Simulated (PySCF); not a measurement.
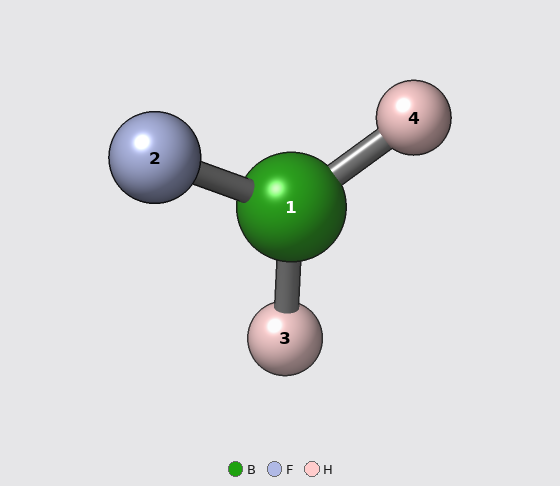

Atoms carry their numbers in the input. The geometry was computed by an optimisation with PBE0-D4/def2-TZVP. No frequency run is at hand to confirm it as a minimum.

### What is the geometry at B1?

B1 has 3 neighbours (F2 at 1.32, H3 at 1.20, H4 at 1.20 Å); the arrangement is trigonal planar.

Time and hardware: the PBE0-D4/def2-TZVP relaxation behind this (4 atoms in its input) took 11 s of wall time on 4 threads of Arm Neoverse V2. The host was shared with other jobs.
